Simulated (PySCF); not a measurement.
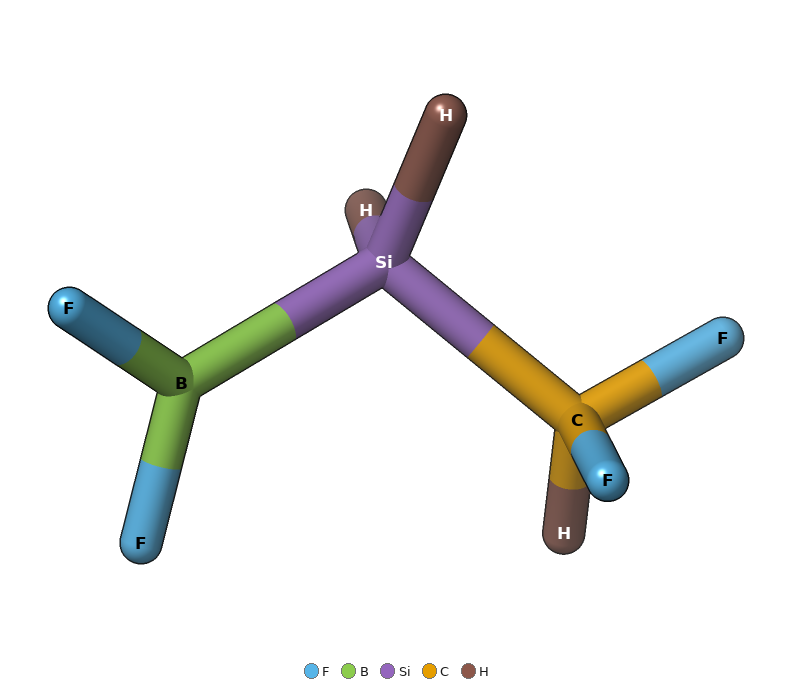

The geometry was computed by an optimisation with GFN2-xTB. No frequency run is at hand to confirm it as a minimum. Method: CAM-B3LYP/def2-SVPD, gas phase (PySCF 2.14.0). Excitations: vertical, linear response.

### Estimate the HOMO energy (Kohn–Sham orbital).

−10.34 eV.

### Give the dipole moment at this level.

1.85 D.

### Estimate the brightest of the 8 lowest singlets.

8.92 eV.

### What is the LUMO energy (Kohn–Sham orbital)?

−0.66 eV.

The geometry is semi-empirical. Around B, Si such bond lengths and angles can be off by a tenth of an ångström or more and by several degrees, and values that hang on the shape move with them.

Cost: the TDDFT CAM-B3LYP/def2-SVPD run behind this (10 atoms in its input) took 24 s of wall time on one thread (processor not recorded).
